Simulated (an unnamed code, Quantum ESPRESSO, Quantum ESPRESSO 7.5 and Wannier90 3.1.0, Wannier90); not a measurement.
## straight Au chain, spacing 2.60 Å: Wannier functions and conductance

Aim: a Wannier model and the conductance steps that follow from it, for this wire: straight Au chain, spacing 2.60 Å.

Method: plane-wave DFT, PBE, GBRV ultrasoft pseudopotentials (cross-check by the unnamed code with PAW datasets), in Quantum ESPRESSO 7.5 and Wannier90 3.1.0.

## (1) The structure

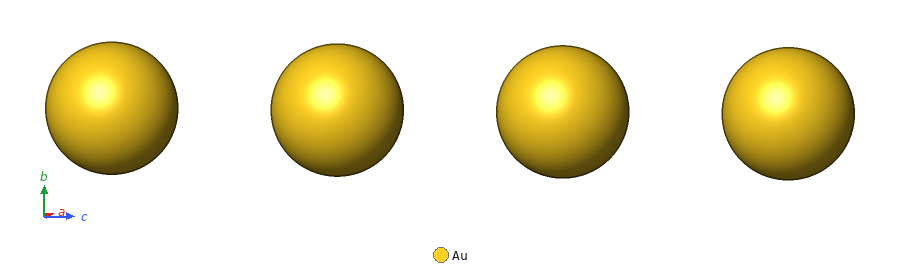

Start, viewed from the side, with the c axis across the page; gold yellow. 1×1×3 cells are drawn. Some periodic images of atoms are drawn too.

The cell holds 1 atom: 1 Au. Its edges and angles: a = 8.000 Å, b = 8.000 Å, c = 2.600 Å, α = 90.0°, β = 90.0°, γ = 90.0°. Vacuum lies along a and b. The structure's axis is c.

## (2) SCF with pw.x

Input file scf.in:

```
&control
  prefix = 'scf'
  outdir = './out'
  pseudo_dir = './pseudo'
  calculation = 'scf'
  tprnfor = .true.
/
&system
  ibrav = 0
  nat = 1
  ntyp = 1
  ecutwfc = 34
  ecutrho = 170
  occupations = 'smearing'
  smearing = 'mv'
  degauss = 0.005
/
&electrons
  conv_thr = 1e-07
  mixing_beta = 0.4
  electron_maxstep = 120
  mixing_mode = 'local-TF'
/
ATOMIC_SPECIES
  Au  196.9666  au_pbe_v1.uspp.F.UPF
CELL_PARAMETERS angstrom
  8.00000000000000 0.00000000000000 0.00000000000000
  0.00000000000000 8.00000000000000 0.00000000000000
  0.00000000000000 0.00000000000000 2.60000000000000
ATOMIC_POSITIONS crystal
  Au  0.000000000000 0.000000000000 0.000000000000
K_POINTS automatic
  1 1 28 0 0 0
```

The run is started by

```console
$ OMP_NUM_THREADS=1 mpirun -n 2 pw.x -nk 2 -in scf.in > scf.out
```

Output:

```text
Program PWSCF v.7.5 starts
[citation notice left out]

     Parallel version (MPI & OpenMP), running on       2 processor cores
     Number of MPI processes:                 2
     Threads/MPI process:                     1

     MPI processes distributed on     1 nodes
[...]
Current dimensions of program PWSCF are:
     Max number of different atomic species (ntypx) = 10
     Max number of k-points (npk) =  40000
     Max angular momentum in pseudopotentials (lmaxx) =  4
     Message from routine setup:
     using ibrav=0 with symmetry is DISCOURAGED, use correct ibrav instead

     K-points division:     npool     =       2
     Subspace diagonalization in iterative solution of the eigenvalue problem:
     a serial algorithm will be used

     G-vector sticks info
     --------------------
     sticks:   dense  smooth     PW     G-vecs:    dense   smooth      PW
     Sum        3093    2469    761                42009    30103    5131

     Using Slab Decomposition

     bravais-lattice index     =            0
     lattice parameter (alat)  =      15.1178  a.u.
     unit-cell volume          =    1122.9229 (a.u.)^3
     number of atoms/cell      =            1
     number of atomic types    =            1
     number of electrons       =        11.00
     number of Kohn-Sham states=           10
     kinetic-energy cutoff     =      34.0000  Ry
     charge density cutoff     =     170.0000  Ry
     scf convergence threshold =      1.0E-07
     mixing beta               =       0.4000
     number of iterations used =            8  local-TF  mixing
     Exchange-correlation= SLA  PW   PBE  PBE
                           (   1   4   3   4   0   0   0)

     celldm(1)=  15.117809  celldm(2)=   0.000000  celldm(3)=   0.000000
     celldm(4)=   0.000000  celldm(5)=   0.000000  celldm(6)=   0.000000

     crystal axes: (cart. coord. in units of alat)
               a(1) = (   1.000000   0.000000   0.000000 )
               a(2) = (   0.000000   1.000000   0.000000 )
               a(3) = (   0.000000   0.000000   0.325000 )

     reciprocal axes: (cart. coord. in units 2 pi/alat)
               b(1) = (  1.000000  0.000000  0.000000 )
               b(2) = (  0.000000  1.000000  0.000000 )
               b(3) = (  0.000000  0.000000  3.076923 )

     PseudoPot. # 1 for Au read from file:
     ./pseudo/au_pbe_v1.uspp.F.UPF
     Pseudo is Ultrasoft + core correction, Zval = 11.0
     Generated by new atomic code, or converted to UPF format
     Using radial grid of  985 points,  7 beta functions with:
                l(1) =   0
                l(2) =   0
                l(3) =   1
                l(4) =   1
                l(5) =   2
                l(6) =   2
                l(7) =   3
     Q(r) pseudized with  6 coefficients,  rinner =    1.900   1.900   1.900
                                                       1.900   1.900   1.900
                                                       1.900

     atomic species   valence    mass     pseudopotential
     Au               11.00   196.96660     Au( 1.00)

     16 Sym. Ops., with inversion, found

   Cartesian axes

     site n.     atom                  positions (alat units)
         1        Au     tau(   1) = (   0.0000000   0.0000000   0.0000000  )

     number of k points=    15  Marzari-Vanderbilt smearing, width (Ry)=  0.0050
                       cart. coord. in units 2pi/alat
        k(    1) = (   0.0000000   0.0000000   0.0000000), wk =   0.0714286
        k(    2) = (   0.0000000   0.0000000   0.1098901), wk =   0.1428571
        k(    3) = (   0.0000000   0.0000000   0.2197802), wk =   0.1428571
        k(    4) = (   0.0000000   0.0000000   0.3296703), wk =   0.1428571
        k(    5) = (   0.0000000   0.0000000   0.4395604), wk =   0.1428571
        k(    6) = (   0.0000000   0.0000000   0.5494505), wk =   0.1428571
        k(    7) = (   0.0000000   0.0000000   0.6593407), wk =   0.1428571
        k(    8) = (   0.0000000   0.0000000   0.7692308), wk =   0.1428571
        k(    9) = (   0.0000000   0.0000000   0.8791209), wk =   0.1428571
        k(   10) = (   0.0000000   0.0000000   0.9890110), wk =   0.1428571
[...]
k(   15) = (   0.0000000   0.0000000  -1.5384615), wk =   0.0714286

     Dense  grid:    42009 G-vectors     FFT dimensions: (  64,  64,  24)

     Smooth grid:    30103 G-vectors     FFT dimensions: (  60,  60,  20)

     Estimated max dynamical RAM per process >     146.14 MB

     Estimated total dynamical RAM >     282.02 MB

     Check: negative core charge=   -0.000001

     Initial potential from superposition of free atoms

     starting charge      10.9999, renormalised to      11.0000

     negative rho (up, down):  1.168E-05 0.000E+00
     Starting wfcs are    9 randomized atomic wfcs +    1 random wfcs

     total cpu time spent up to now is        1.3 secs

     per-process dynamical memory:    32.9 Mb

     Self-consistent Calculation

     iteration #  1     ecut=    34.00 Ry     beta= 0.40
     Davidson diagonalization with overlap
     ethr =  1.00E-02,  avg # of iterations =  6.7

     Threshold (ethr) on eigenvalues was too large:
     Diagonalizing with lowered threshold

     Davidson diagonalization with overlap
     ethr =  3.93E-04,  avg # of iterations =  2.1

     negative rho (up, down):  5.140E-04 0.000E+00

     total cpu time spent up to now is        2.0 secs

     total energy              =    -114.87639206 Ry
     estimated scf accuracy    <       0.04324329 Ry

     iteration #  2     ecut=    34.00 Ry     beta= 0.40
[...]
negative rho (up, down):  1.136E-03 0.000E+00

[...]
total energy              =    -114.87651462 Ry
     estimated scf accuracy    <       0.00590881 Ry

     iteration #  3     ecut=    34.00 Ry     beta= 0.40
[...]
negative rho (up, down):  9.175E-04 0.000E+00

[...]
total energy              =    -114.87736411 Ry
     estimated scf accuracy    <       0.00033651 Ry

     iteration #  4     ecut=    34.00 Ry     beta= 0.40
[...]
negative rho (up, down):  6.775E-04 0.000E+00

[...]
total energy              =    -114.87739477 Ry
     estimated scf accuracy    <       0.00004142 Ry

     iteration #  5     ecut=    34.00 Ry     beta= 0.40
[...]
negative rho (up, down):  9.447E-05 0.000E+00

[...]
total energy              =    -114.87738900 Ry
     estimated scf accuracy    <       0.00001725 Ry

     iteration #  6     ecut=    34.00 Ry     beta= 0.40
[...]
negative rho (up, down):  8.106E-05 0.000E+00

[...]
total energy              =    -114.87739019 Ry
     estimated scf accuracy    <       0.00000253 Ry

     iteration #  7     ecut=    34.00 Ry     beta= 0.40
[...]
negative rho (up, down):  3.481E-05 0.000E+00

[...]
total energy              =    -114.87739049 Ry
     estimated scf accuracy    <       0.00000097 Ry

     iteration #  8     ecut=    34.00 Ry     beta= 0.40
[...]
negative rho (up, down):  3.264E-05 0.000E+00

[...]
total energy              =    -114.87739077 Ry
     estimated scf accuracy    <       0.00000012 Ry

     iteration #  9     ecut=    34.00 Ry     beta= 0.40
[...]
negative rho (up, down):  3.627E-05 0.000E+00

[...]
End of self-consistent calculation

          k = 0.0000 0.0000 0.0000 (  3781 PWs)   bands (ev):

    -9.1495  -5.7260  -5.7244  -5.3873  -4.4161  -4.4161  -0.0878  -0.0878
     1.5556   2.8335

          k = 0.0000 0.0000 0.1099 (  3789 PWs)   bands (ev):

    -9.0922  -5.7196  -5.7181  -5.3710  -4.4698  -4.4698  -0.0310  -0.0310
     1.5829   2.8607

          k = 0.0000 0.0000 0.2198 (  3773 PWs)   bands (ev):

    -8.9212  -5.7007  -5.6993  -5.3222  -4.6212  -4.6212   0.1318   0.1318
     1.6646   2.9423

          k = 0.0000 0.0000 0.3297 (  3801 PWs)   bands (ev):

    -8.6394  -5.6702  -5.6688  -5.2409  -4.8473  -4.8473   0.3822   0.3822
     1.8008   3.0783

          k = 0.0000 0.0000 0.4396 (  3773 PWs)   bands (ev):

    -8.2523  -5.6293  -5.6281  -5.1269  -5.1212  -5.1212   0.7007   0.7007
     1.9917   3.2688

          k = 0.0000 0.0000 0.5495 (  3765 PWs)   bands (ev):

    -7.7690  -5.5800  -5.5788  -5.4190  -5.4190  -4.9783   1.0727   1.0727
     2.2375   3.5138

[...]
the Fermi energy is    -4.4114 ev

!    total energy              =    -114.87739059 Ry
     estimated scf accuracy    <       0.00000010 Ry
     smearing contrib. (-TS)   =       0.00013471 Ry
     internal energy E=F+TS    =    -114.87752531 Ry

     The total energy is F=E-TS. E is the sum of the following terms:
     one-electron contribution =     -89.18214736 Ry
     hartree contribution      =      51.32585104 Ry
     xc contribution           =     -62.12014633 Ry
     ewald contribution        =     -14.90108265 Ry

     convergence has been achieved in   9 iterations

     negative rho (up, down):  3.627E-05 0.000E+00

     Forces acting on atoms (cartesian axes, Ry/au):

     atom    1 type  1   force =     0.00000000    0.00000000    0.00000000

     Total force =     0.000000     Total SCF correction =     0.000000

[...]
=------------------------------------------------------------------------------=
   JOB DONE.
=------------------------------------------------------------------------------=
```

Wall time 6.3 s (2 MPI ranks of AMD EPYC 9R45, shared host); peak memory 0.27 GiB.

Numbers from this step:

- free energy: -1562.9865 eV
- Fermi energy: -4.411 eV

The program's own clock; routines nest. Time by routine:

| routine | wall time (s) | calls |
| --- | --- | --- |
| PWSCF | 5.63 | 1 |
| electrons | 4.18 | 1 |
| sum_band | 1.35 | 10 |
| init_run | 1.22 | 1 |
| c_bands | 1.22 | 10 |
| h_psi | 1.07 | 338 |
| newd | 1.06 | 10 |
| fftw | 1 | 4902 |
| cegterg | 0.98 | 80 |
| vloc_psi | 0.98 | 338 |
| ffts | 0.54 | 1004 |
| mix_rho | 0.49 | 10 |
| hinit0 | 0.4 | 1 |
| potinit | 0.37 | 1 |

The run needed 9 iterations to bring the estimated error under 1e-07 Ry.

## (3) Full uniform mesh without symmetry

Wannier90 needs the states on a whole uniform mesh, listed point by point, without symmetry.

Input file nscf.in:

```
&control
  prefix = 'nscf'
  outdir = './out'
  pseudo_dir = './pseudo'
  calculation = 'nscf'
/
&system
  ibrav = 0
  nat = 1
  ntyp = 1
  ecutwfc = 34
  ecutrho = 170
  occupations = 'smearing'
  smearing = 'mv'
  degauss = 0.005
  nosym = .true.
  noinv = .true.
  nbnd = 17
/
&electrons
  conv_thr = 1e-09
  mixing_beta = 0.4
  electron_maxstep = 120
  mixing_mode = 'local-TF'
  diago_full_acc = .true.
/
ATOMIC_SPECIES
  Au  196.9666  au_pbe_v1.uspp.F.UPF
CELL_PARAMETERS angstrom
  8.00000000000000 0.00000000000000 0.00000000000000
  0.00000000000000 8.00000000000000 0.00000000000000
  0.00000000000000 0.00000000000000 2.60000000000000
ATOMIC_POSITIONS crystal
  Au  0.000000000000 0.000000000000 0.000000000000
K_POINTS crystal
14
  0.0000000000 0.0000000000 0.0000000000 0.0714285714
  0.0000000000 0.0000000000 0.0714285714 0.0714285714
  0.0000000000 0.0000000000 0.1428571429 0.0714285714
  0.0000000000 0.0000000000 0.2142857143 0.0714285714
  0.0000000000 0.0000000000 0.2857142857 0.0714285714
  0.0000000000 0.0000000000 0.3571428571 0.0714285714
  0.0000000000 0.0000000000 0.4285714286 0.0714285714
  0.0000000000 0.0000000000 0.5000000000 0.0714285714
  0.0000000000 0.0000000000 0.5714285714 0.0714285714
  0.0000000000 0.0000000000 0.6428571429 0.0714285714
  0.0000000000 0.0000000000 0.7142857143 0.0714285714
  0.0000000000 0.0000000000 0.7857142857 0.0714285714
  0.0000000000 0.0000000000 0.8571428571 0.0714285714
  0.0000000000 0.0000000000 0.9285714286 0.0714285714
```

The run is started by

```console
$ cp -r out/scf.save out/nscf.save
$ cp out/scf.xml out/nscf.xml
$ OMP_NUM_THREADS=1 mpirun -n 2 pw.x -nk 1 -in nscf.in > nscf.out
```

Output:

```text
[banner, memory and clock lines left out]
Program PWSCF v.7.5 starts
[citation notice left out]

[...]
bravais-lattice index     =            0
     lattice parameter (alat)  =      15.1178  a.u.
     unit-cell volume          =    1122.9229 (a.u.)^3
     number of atoms/cell      =            1
     number of atomic types    =            1
     number of electrons       =        11.00
     number of Kohn-Sham states=           17
     kinetic-energy cutoff     =      34.0000  Ry
     charge density cutoff     =     170.0000  Ry
     Exchange-correlation= SLA  PW   PBE  PBE
                           (   1   4   3   4   0   0   0)

[...]
PseudoPot. # 1 for Au read from file:
     ./pseudo/au_pbe_v1.uspp.F.UPF
     Pseudo is Ultrasoft + core correction, Zval = 11.0
     Generated by new atomic code, or converted to UPF format
     Using radial grid of  985 points,  7 beta functions with:
                l(1) =   0
                l(2) =   0
                l(3) =   1
                l(4) =   1
                l(5) =   2
                l(6) =   2
                l(7) =   3
     Q(r) pseudized with  6 coefficients,  rinner =    1.900   1.900   1.900
                                                       1.900   1.900   1.900
                                                       1.900

     atomic species   valence    mass     pseudopotential
     Au               11.00   196.96660     Au( 1.00)

     No symmetry found

[...]
number of k points=    14  Marzari-Vanderbilt smearing, width (Ry)=  0.0050
[...]
Dense  grid:    42009 G-vectors     FFT dimensions: (  64,  64,  24)

     Smooth grid:    30103 G-vectors     FFT dimensions: (  60,  60,  20)

     Check: negative core charge=   -0.000001

     The potential is recalculated from file :
     ./out/nscf.save/charge-density

     negative rho (up, down):  3.627E-05 0.000E+00
     Starting wfcs are    9 randomized atomic wfcs +    8 random wfcs

     Band Structure Calculation
     Davidson diagonalization with overlap

     ethr =  9.09E-12,  avg # of iterations = 61.6
     Minimization algorithm failed to find Fermi energy: reverting to bisection
     Possible cause: smearing is larger than the electronic band-gap.

     End of band structure calculation

          k = 0.0000 0.0000 0.0000 (  3781 PWs)   bands (ev):

    -9.1472  -5.7226  -5.7211  -5.3857  -4.4126  -4.4126  -0.0874  -0.0874
     1.5564   2.8340   4.4293   4.4293   4.7074   4.9336   7.7803   7.7803
     8.9552

          k = 0.0000 0.0000 0.2198 (  3773 PWs)   bands (ev):

    -8.9189  -5.6974  -5.6959  -5.3206  -4.6178  -4.6178   0.1323   0.1323
     1.6653   2.9428   4.5571   4.5571   4.8103   5.0434   7.9307   7.9307
     9.0539

[...]
the Fermi energy is    -4.3505 ev
     (compare with:    -4.4114 eV, computed in scf)

[...]
```

Elapsed: 5.1 s, on 2 MPI ranks; peak memory 0.16 GiB.

Numbers from this step:

```
Fermi energy : -4.351 eV
```

The program's own clock; routines nest. Time by routine:

| routine | wall time (s) | calls |
| --- | --- | --- |
| PWSCF | 4.42 | 1 |
| electrons | 3.63 | 1 |
| c_bands | 3.63 | 1 |
| cegterg | 3.5 | 46 |
| h_psi | 2.56 | 922 |
| vloc_psi | 2.33 | 922 |
| fftw | 2.15 | 17020 |
| init_run | 0.68 | 1 |
| potinit | 0.29 | 1 |
| hinit0 | 0.27 | 1 |
| ffts | 0.27 | 1 |
| interpolate | 0.27 | 1 |
| fft | 0.21 | 13 |
| cdiaghg | 0.19 | 876 |

(Part 1 of 5 ends here.)

[Logs are printed without paths, hosts, clocks, repeated set-up lines and the standing remarks that a program may print on its own settings, such as how far it seeks lower states.]

[Hosts, paths, dates, database ids (printed as entryN), source tags and the programs' standing remarks are cut or masked in the printed files.]

[Maps of the electrostatic potential energy from the unnamed code leave out the sawtooth potential of an applied field or a dipole correction, so their vacuum need not be flat; planar profiles and work functions include it.]
